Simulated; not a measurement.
**Geometry relaxation, with input and output: C4H13NOSi**

- system: C4H13NOSi
- method: RKS BLYP-D4/6-31G*

The input holds or restrains some coordinates. It belongs to a series of runs on one base structure; here: pulled along the bonds that form and break, towards end A. Figures and captions count atoms from 1; the log counts them from 0 in places.

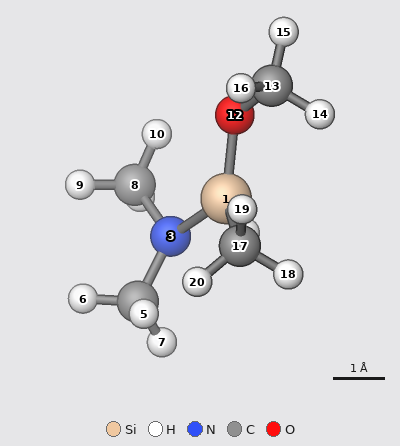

Figure 1. The structure as given in the input (ball-and-stick view, seen at a tilt; atoms are numbered from 1 in the order of the input). Bond lengths as drawn: C–H 1.11 Å, C–N 1.47 Å, C–O 1.42 Å, C–Si 1.87 Å, H–Si 1.66 Å, N–Si 2.02 Å and O–Si 1.68 Å.

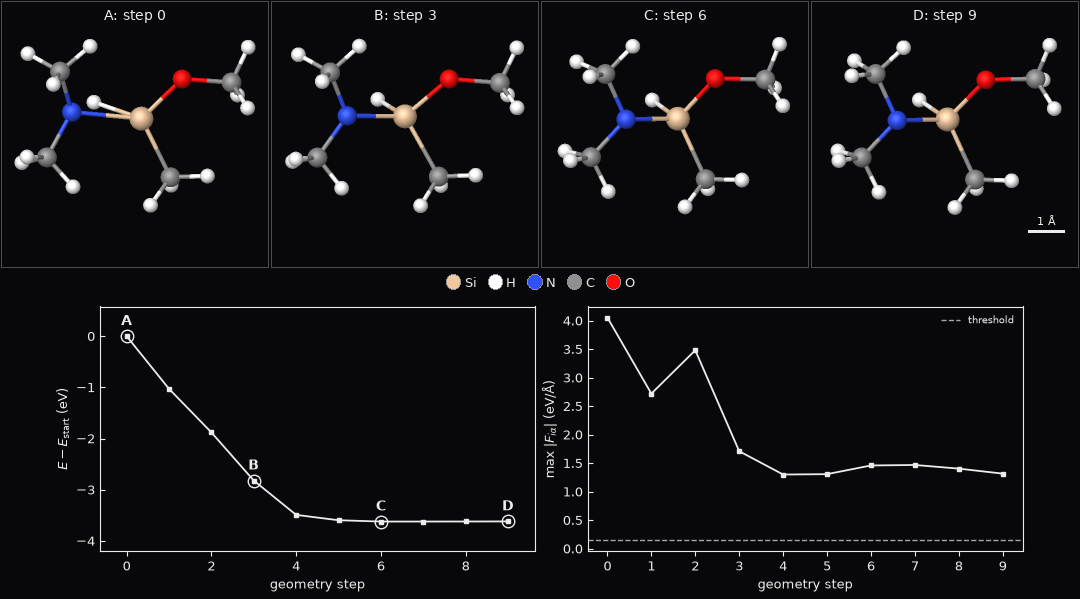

Figure 2. Frames of the restrained relaxation (ball-and-stick view, seen at a tilt) above the curves, on which the letters mark them (the first geometry is step 0 here and step 1 in the log).

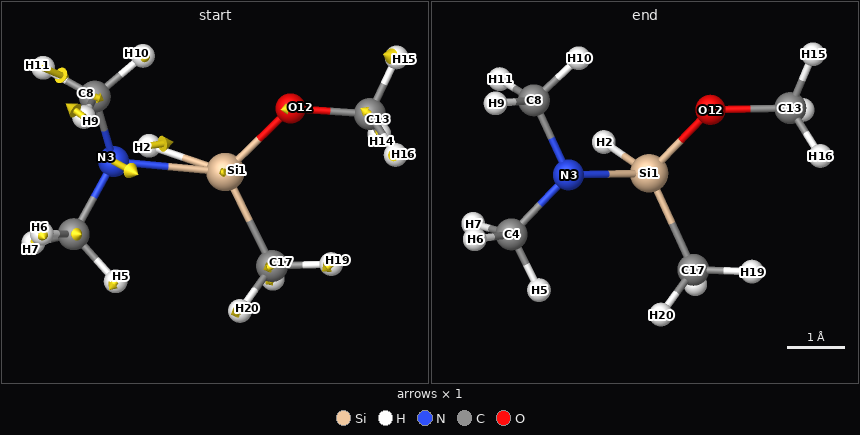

Figure 3. Before (left) and after (right) the restrained relaxation, at one scale (ball-and-stick view, seen at a tilt). The yellow arrows give the displacements, at true length. After 9 geometry steps the energy has fallen by 3.620 eV. Largest force component: 4.1 eV/Å at the start, 1.3 eV/Å at the end. N3 moves most after the best rigid fit: 0.75 Å. Largest moves by element: N 0.75 Å, H 0.73 Å, C 0.25 Å, O 0.19 Å, Si 0.13 Å. Distances before and after: Si1–N3 2.020 → 1.774 Å, Si1–H2 1.660 → 1.459 Å, Si1–C17 1.869 → 1.889 Å, O12–C13 1.420 → 1.432 Å. Among the angles that change: H2–Si1–N3 45.6° → 90.9°, N3–Si1–O12 122.8° → 107.7°, H2–Si1–O12 121.5° → 112.3°. (Atoms are counted from 1 in the order of the input.)

The input that produced these results follows, with the program's output.

**The input**
```yaml
crystal:
  periodic: [false, false, false]
  atoms:
    - { symbol: Si, position_ang: [0.0, 0.0, 0.0] }
    - { symbol: H, position_ang: [0.8198, 0.0, 1.4434] }
    - { symbol: "N", position_ang: [1.9526, 0.0, 0.5176] }
    - { symbol: C, position_ang: [2.6436, -1.273, 0.267] }
    - { symbol: H, position_ang: [1.9797, -1.947, -0.3136] }
    - { symbol: H, position_ang: [3.5728, -1.083, -0.3097] }
    - { symbol: H, position_ang: [2.9009, -1.7518, 1.2348] }
    - { symbol: C, position_ang: [2.6477, 1.273, 0.2787] }
    - { symbol: H, position_ang: [3.2746, 1.1875, -0.6334] }
    - { symbol: H, position_ang: [1.9011, 2.0824, 0.1393] }
    - { symbol: H, position_ang: [3.2932, 1.5118, 1.1496] }
    - { symbol: O, position_ang: [-0.7913, 1.3709, -0.5594] }
    - { symbol: C, position_ang: [-2.1512, 1.4177, -0.9653] }
    - { symbol: H, position_ang: [-2.7687, 0.8215, -0.2614] }
    - { symbol: H, position_ang: [-2.5023, 2.4707, -0.9639] }
    - { symbol: H, position_ang: [-2.2473, 0.9975, -1.9882] }
    - { symbol: C, position_ang: [-0.8808, -1.5259, -0.6227] }
    - { symbol: H, position_ang: [-1.3804, -2.0377, 0.2261] }
    - { symbol: H, position_ang: [-1.6409, -1.2332, -1.3768] }
    - { symbol: H, position_ang: [-0.1449, -2.2146, -1.0879] }
basis:
  gaussian: { orbitals: "6-31G*" }
hamiltonian:
  xc: blyp
  dispersion: d4
relax:
  f_tol: 0.15
  max_steps: 25
  restrain:
    - { distance: [1, 2], at: 2.26, k: 30.0 }
    - { distance: [0, 1], at: 1.46, k: 30.0 }
    - { distance: [0, 2], at: 1.82, k: 30.0 }
```

Launch command:
```bash
dft run input.yaml --threads 4 --pin off --max-ram 5120MiB --backend cpu --events-out ev --progress --plain --runs-dir out
```

**Output**
```
The last accepted step is kept in [file] (removed where the run ends without a failure and the disk answers)
Engine: dft, aarch64-unknown-linux-gnu
Functional definition: BLYP
  parameter beta = 0.0042
  parameter a = 0.04918
  parameter b = 0.132
  parameter c = 0.2533
  parameter d = 0.349
  exchange = b88_x(beta = beta)
  correlation = lyp_c(a = a, b = b, c = c, d = d)
1769 factors; their error is unknown
mean field evaluation 1: about -15746.7676 eV, gradient 9.6e1 eV
mean field evaluation 2: about -15683.9172 eV, gradient 1.8e2 eV
mean field evaluation 4: about -15767.3548 eV, gradient 1.1e1 eV
mean field evaluation 8: about -15767.6108 eV, gradient 2.0e-1 eV
mean field evaluation 16: about -15767.4783 eV, gradient 4.1e-3 eV
mean field -15767.47834671 eV, -579.4441416608 hartree, gradient 4.2e-5 eV, S^2 0.000000; 0 other end points of the search recorded, 0 dependent functions left out
the calculation of the forces begins
reference -15767.47871784 eV, -579.4441552996 hartree; 33, 33 occupied and 102, 102 virtual orbitals, 1769 factors
relax step   1: F+E_penalty+E_count = -15768.45660666 eV  Δ(F+E_penalty+E_count) = +0.000e0 eV  max|allowed force component| = 4.054e0 eV/Å  E_restraint = 10.72836756 eV  max|allowed force component, restraints' pulls added| = 2.392e1 eV/Å  Δτ_max = 0.0000 Å  (31 SCF iters, accepted)
  distance H 1 - N 2 = 1.4630 Å
  distance Si 0 - H 1 = 1.6600 Å
  distance Si 0 - N 2 = 2.0200 Å
these checks for a lower state are left out or cut short: starts, cluster_reference, orbital_swaps, neighbouring_geometries, increment
1769 factors; their error is unknown
mean field -15768.52042387 eV, -579.4824372903 hartree, gradient 1.2e-5 eV, S^2 0.000000; 0 other end points of the search recorded, 0 dependent functions left out
[... from here on the field's lines of each further geometry are left out, up to the last ...]
relax step   2: F+E_penalty+E_count = -15769.48548319 eV  Δ(F+E_penalty+E_count) = -1.029e0 eV  max|allowed force component| = 2.720e0 eV/Å  E_restraint = 4.26250055 eV  max|allowed force component, restraints' pulls added| = 1.539e1 eV/Å  Δτ_max = 0.1948 Å  (38 SCF iters, accepted)
relax step   3: F+E_penalty+E_count = -15770.33686348 eV  Δ(F+E_penalty+E_count) = -8.514e-1 eV  max|allowed force component| = 3.481e0 eV/Å  E_restraint = 0.94430281 eV  max|allowed force component, restraints' pulls added| = 7.858e0 eV/Å  Δτ_max = 0.1949 Å  (37 SCF iters, accepted)
relax step   4: F+E_penalty+E_count = -15771.27806212 eV  Δ(F+E_penalty+E_count) = -9.412e-1 eV  max|allowed force component| = 1.710e0 eV/Å  E_restraint = 0.03732869 eV  max|allowed force component, restraints' pulls added| = 2.297e0 eV/Å  Δτ_max = 0.1919 Å  (31 SCF iters, accepted)
relax step   5: F+E_penalty+E_count = -15771.94851573 eV  Δ(F+E_penalty+E_count) = -6.705e-1 eV  max|allowed force component| = 1.301e0 eV/Å  E_restraint = 0.07878006 eV  max|allowed force component, restraints' pulls added| = 6.538e-1 eV/Å  Δτ_max = 0.1915 Å  (30 SCF iters, accepted)
relax step   6: F+E_penalty+E_count = -15772.05335412 eV  Δ(F+E_penalty+E_count) = -1.048e-1 eV  max|allowed force component| = 1.307e0 eV/Å  E_restraint = 0.10774971 eV  max|allowed force component, restraints' pulls added| = 2.736e-1 eV/Å  Δτ_max = 0.1184 Å  (31 SCF iters, accepted)
relax step   7: F+E_penalty+E_count = -15772.07917398 eV  Δ(F+E_penalty+E_count) = -2.582e-2 eV  max|allowed force component| = 1.459e0 eV/Å  E_restraint = 0.10594678 eV  max|allowed force component, restraints' pulls added| = 2.297e-1 eV/Å  Δτ_max = 0.1203 Å  (29 SCF iters, accepted)
relax step   8: F+E_penalty+E_count = -15772.07876004 eV  Δ(F+E_penalty+E_count) = +4.139e-4 eV  max|allowed force component| = 1.468e0 eV/Å  E_restraint = 0.09369543 eV  max|allowed force component, restraints' pulls added| = 1.676e-1 eV/Å  Δτ_max = 0.1564 Å  (29 SCF iters, accepted)
relax step   9: F+E_penalty+E_count = -15772.07798956 eV  Δ(F+E_penalty+E_count) = +7.705e-4 eV  max|allowed force component| = 1.404e0 eV/Å  E_restraint = 0.08550425 eV  max|allowed force component, restraints' pulls added| = 1.555e-1 eV/Å  Δτ_max = 0.0739 Å  (31 SCF iters, accepted)
the calculation of the forces begins
reference -15771.08393425 eV, -579.5766445592 hartree; 33, 33 occupied and 102, 102 virtual orbitals, 1769 factors
relax step  10: F+E_penalty+E_count = -15772.07656180 eV  Δ(F+E_penalty+E_count) = +1.428e-3 eV  max|allowed force component| = 1.316e0 eV/Å  E_restraint = 0.07718527 eV  max|allowed force component, restraints' pulls added| = 1.231e-1 eV/Å  Δτ_max = 0.1003 Å  (30 SCF iters, accepted)
  distance H 1 - N 2 = 2.3152 Å
  distance Si 0 - H 1 = 1.4590 Å
  distance Si 0 - N 2 = 1.7742 Å
1769 factors; their error is unknown
mean field evaluation 96: about -15771.2138 eV, gradient 3.5e-1 eV
mean field -15771.08357428 eV, -579.5766313304 hartree, gradient 3.3e-5 eV, S^2 0.000000; 1 other end points of the search recorded, 0 dependent functions left out
the calculation of the forces begins
reference -15771.08393425 eV, -579.5766445592 hartree; 33, 33 occupied and 102, 102 virtual orbitals, 1769 factors
Total energy: -15772.07692177 eV, -579.6131361775 hartree
Atom 0 at     0.067282    -0.057108     0.096572 Å, force     1.316191     0.037941    -0.214766 eV/Å
Atom 1 at     0.301132     0.047015     1.532890 Å, force    -1.107272     0.017269     1.219331 eV/Å
Atom 2 at     1.812047    -0.002093    -0.220667 Å, force    -0.146271    -0.033989    -1.032047 eV/Å
Atom 3 at     2.613041    -1.196953     0.033300 Å, force     0.004576    -0.064932     0.033170 eV/Å
Atom 4 at     2.101360    -2.099297    -0.345899 Å, force     0.048576     0.052241     0.018779 eV/Å
Atom 5 at     3.591948    -1.127969    -0.486235 Å, force    -0.069751     0.002035     0.046043 eV/Å
Atom 6 at     2.829403    -1.361198     1.119571 Å, force    -0.015575     0.003473    -0.077568 eV/Å
Atom 7 at     2.480389     1.222424     0.231971 Å, force     0.027730     0.022620    -0.018726 eV/Å
Atom 8 at     3.476628     1.313498    -0.250535 Å, force    -0.101751     0.001515     0.066475 eV/Å
Atom 9 at     1.882357     2.104230    -0.055527 Å, force     0.066982    -0.049316     0.041492 eV/Å
Atom 10 at     2.637208     1.248588     1.340923 Å, force    -0.015246     0.010190    -0.118038 eV/Å
Atom 11 at    -0.610152     1.334753    -0.538440 Å, force    -0.009093     0.004367     0.016432 eV/Å
Atom 12 at    -1.990912     1.495726    -0.881720 Å, force    -0.046185    -0.002797    -0.012755 eV/Å
Atom 13 at    -2.670188     1.198081    -0.055784 Å, force     0.053797     0.038395    -0.079263 eV/Å
Atom 14 at    -2.157476     2.565617    -1.099328 Å, force    -0.005623    -0.092291     0.007779 eV/Å
Atom 15 at    -2.254523     0.908170    -1.785359 Å, force     0.010645     0.054931     0.090531 eV/Å
Atom 16 at    -0.775778    -1.633339    -0.515346 Å, force    -0.008819    -0.001209    -0.009497 eV/Å
Atom 17 at    -1.286718    -2.163291     0.305350 Å, force    -0.004254    -0.007187    -0.001747 eV/Å
Atom 18 at    -1.526257    -1.404701    -1.290355 Å, force     0.006808    -0.005740     0.014618 eV/Å
Atom 19 at    -0.042591    -2.325353    -0.961184 Å, force    -0.005465     0.012485     0.009756 eV/Å
Dipole moment:    -0.333212    -0.198677    -0.048161 e Å
```

**Trajectory as extended XYZ (Å, eV, eV/Å), 5 of the 10 frames kept, from step=1 to step=10**
```
20
Properties=species:S:1:pos:R:3:forces:R:3 step=1 energy=-15768.45661
Si    0.0000    0.0000    0.0000   -0.2085   0.4927   4.0536
H     0.8198    0.0000    1.4434   -2.4462   0.1355   0.6328
N     1.9526    0.0000    0.5176    0.1547   0.1171  -2.4333
C     2.6436   -1.2730    0.2670    0.5302   0.2647  -0.1090
H     1.9797   -1.9470   -0.3136    0.3695  -0.0583   0.2017
H     3.5728   -1.0830   -0.3097   -0.0095  -0.4006  -0.0351
H     2.9009   -1.7518    1.2348    0.0778  -0.0491  -0.2187
C     2.6477    1.2730    0.2787    0.4541  -0.3419   0.0185
H     3.2746    1.1875   -0.6334    0.0436   0.3763   0.0191
H     1.9011    2.0824    0.1393    0.2034  -0.1241   0.1120
H     3.2932    1.5118    1.1496    0.0410   0.0908  -0.2053
O    -0.7913    1.3709   -0.5594    1.0490   0.7139  -0.5277
C    -2.1512    1.4177   -0.9653   -0.2103  -0.2658  -0.2204
H    -2.7687    0.8215   -0.2614   -0.1848   0.1532  -0.1868
H    -2.5023    2.4707   -0.9639    0.1530  -0.2312   0.0099
H    -2.2473    0.9975   -1.9882   -0.2865   0.1270   0.0858
C    -0.8808   -1.5259   -0.6227    0.2770  -0.6811  -1.0045
H    -1.3804   -2.0377    0.2261    0.2405   0.1878  -0.2328
H    -1.6409   -1.2332   -1.3768    0.1661  -0.2966   0.0802
H    -0.1449   -2.2146   -1.0879   -0.4139  -0.2102  -0.0399
20
Properties=species:S:1:pos:R:3:forces:R:3 step=3 energy=-15770.33686
Si    0.1052    0.0137    0.1204    0.7518   0.1459   1.0179
H     0.4670    0.0065    1.6088   -2.2944   0.1949   0.2976
N     2.0097    0.0016    0.2779   -3.4807  -0.0009  -0.9068
C     2.6627   -1.2720    0.2442    0.1967   0.3314  -0.5494
H     1.9953   -1.9562   -0.3119    0.4369  -0.3115   0.0404
H     3.5913   -1.1072   -0.3184    0.5775  -0.6939  -0.2050
H     2.8997   -1.7434    1.2305   -0.0206   0.2393  -0.0255
C     2.6682    1.2733    0.2573    0.3528  -0.1682  -0.4887
H     3.2957    1.2187   -0.6429    0.6886   0.9611  -0.2163
H     1.9112    2.0781    0.1402    0.3193  -0.0912  -0.0049
H     3.2932    1.5074    1.1474   -0.0162  -0.1348   0.0050
O    -0.7518    1.3608   -0.5479    1.0437  -0.1199   0.4519
C    -2.1383    1.4080   -0.9609    0.3171  -0.2687   0.1679
H    -2.7731    0.8247   -0.2664   -0.0762   0.0724  -0.1240
H    -2.4933    2.4617   -0.9624    0.3014  -0.2410   0.0689
H    -2.2509    0.9995   -1.9852   -0.0285   0.0361   0.1028
C    -0.8591   -1.5177   -0.6170    0.5220   0.1248   0.3020
H    -1.3745   -2.0365    0.2182    0.1563   0.0076  -0.1954
H    -1.6283   -1.2339   -1.3690    0.4002   0.0650   0.2637
H    -0.1515   -2.2203   -1.0885   -0.1477  -0.1483  -0.0021
20
Properties=species:S:1:pos:R:3:forces:R:3 step=5 energy=-15771.94852
Si    0.0572   -0.0112    0.1948    1.0356   0.0787  -0.2204
H     0.1566    0.0428    1.6602   -1.3007   0.0531   0.8326
N     1.8287    0.0039    0.0560   -0.2911   0.1422  -1.1471
C     2.5948   -1.2368    0.1454    0.0082  -0.1199   0.1430
H     2.0405   -2.0663   -0.3427    0.1719   0.1466   0.1406
H     3.5694   -1.1358   -0.3743   -0.0671   0.0001  -0.0400
H     2.8282   -1.5629    1.2001   -0.1147   0.1860  -0.3115
C     2.5885    1.2533    0.1823    0.1441  -0.0435   0.0880
H     3.3541    1.3415   -0.6279   -0.1400  -0.0331   0.2056
H     1.9071    2.1173    0.0840    0.0540  -0.0857  -0.0040
H     3.1276    1.3605    1.1639   -0.2100  -0.1395  -0.2749
O    -0.6548    1.3903   -0.4691    0.2510  -0.4928   0.2288
C    -2.0267    1.4269   -0.9205    0.2283   0.0152   0.0593
H    -2.7055    0.8578   -0.2578   -0.0120   0.0371  -0.0022
H    -2.3518    2.4824   -0.9282    0.0525  -0.0796   0.0110
H    -2.1224    1.0231   -1.9474    0.0381   0.0227   0.0520
C    -0.7818   -1.5747   -0.5452    0.0526   0.3542   0.2045
H    -1.3357   -2.1212    0.2384    0.0105  -0.0116  -0.0586
H    -1.5086   -1.2443   -1.3084    0.0275  -0.1142   0.0399
H    -0.0875   -2.2800   -1.0294    0.0613   0.0839   0.0533
20
Properties=species:S:1:pos:R:3:forces:R:3 step=8 energy=-15772.07876
Si    0.0448   -0.0588    0.1180    1.4682   0.0010  -0.1554
H     0.2366    0.0338    1.5585   -1.1438   0.0371   1.2246
N     1.7934   -0.0153   -0.1642   -0.0749   0.0783  -1.0134
C     2.6162   -1.1998    0.0570   -0.0301  -0.0200  -0.0113
H     2.0793   -2.1166   -0.2414    0.0226   0.0344   0.0064
H     3.5462   -1.1506   -0.5461   -0.0133  -0.0049   0.0301
H     2.9234   -1.3184    1.1247   -0.0110  -0.0197  -0.0347
C     2.4847    1.2227    0.2233    0.0384  -0.0752   0.0135
H     3.4048    1.3689   -0.3885   -0.1641  -0.0492   0.1245
H     1.8273    2.0915    0.0557    0.0533  -0.0291  -0.0034
H     2.7928    1.2176    1.3014   -0.0492   0.0212  -0.1676
O    -0.5999    1.3431   -0.5251   -0.1153   0.0262  -0.0036
C    -1.9739    1.4976   -0.9038   -0.0533   0.0078  -0.0162
H    -2.6778    1.0922   -0.1469    0.0793   0.0390  -0.0639
H    -2.1731    2.5781   -1.0118    0.0089  -0.0724  -0.0107
H    -2.1786    1.0028   -1.8748    0.0037   0.0399   0.0802
C    -0.7886   -1.6312   -0.5135   -0.0159  -0.0208   0.0075
H    -1.3142   -2.1622    0.2978   -0.0021  -0.0025  -0.0121
H    -1.5230   -1.4084   -1.3049    0.0036   0.0103   0.0073
H    -0.0423   -2.3203   -0.9412   -0.0050  -0.0013  -0.0016
20
Properties=species:S:1:pos:R:3:forces:R:3 step=10 energy=-15772.07656
Si    0.0673   -0.0571    0.0966    1.3162   0.0379  -0.2148
H     0.3011    0.0470    1.5329   -1.1073   0.0173   1.2193
N     1.8120   -0.0021   -0.2207   -0.1463  -0.0340  -1.0320
C     2.6130   -1.1970    0.0333    0.0046  -0.0649   0.0332
H     2.1014   -2.0993   -0.3459    0.0486   0.0522   0.0188
H     3.5919   -1.1280   -0.4862   -0.0698   0.0020   0.0460
H     2.8294   -1.3612    1.1196   -0.0156   0.0035  -0.0776
C     2.4804    1.2224    0.2320    0.0277   0.0226  -0.0187
H     3.4766    1.3135   -0.2505   -0.1018   0.0015   0.0665
H     1.8824    2.1042   -0.0555    0.0670  -0.0493   0.0415
H     2.6372    1.2486    1.3409   -0.0152   0.0102  -0.1180
O    -0.6102    1.3348   -0.5384   -0.0091   0.0044   0.0164
C    -1.9909    1.4957   -0.8817   -0.0462  -0.0028  -0.0128
H    -2.6702    1.1981   -0.0558    0.0538   0.0384  -0.0793
H    -2.1575    2.5656   -1.0993   -0.0056  -0.0923   0.0078
H    -2.2545    0.9082   -1.7854    0.0106   0.0549   0.0905
C    -0.7758   -1.6333   -0.5153   -0.0088  -0.0012  -0.0095
H    -1.2867   -2.1633    0.3054   -0.0043  -0.0072  -0.0017
H    -1.5263   -1.4047   -1.2904    0.0068  -0.0057   0.0146
H    -0.0426   -2.3254   -0.9612   -0.0055   0.0125   0.0098
```

**Summary**

| quantity | value |
| --- | --- |
| outcome | converged under the restraints of the input |
| total energy | −15772.0769 eV |
| mean-field energy | −15771.0839 eV |
| largest force (length of the vector) at the end, held atoms and coordinates included | 1.647 eV/Å |
| hardware | 4 threads of Arm Neoverse V2, 24 GiB of memory available, shared host |
| wall time | 24 s (CPU time 90 s) |
| peak memory | 0.22 GiB |
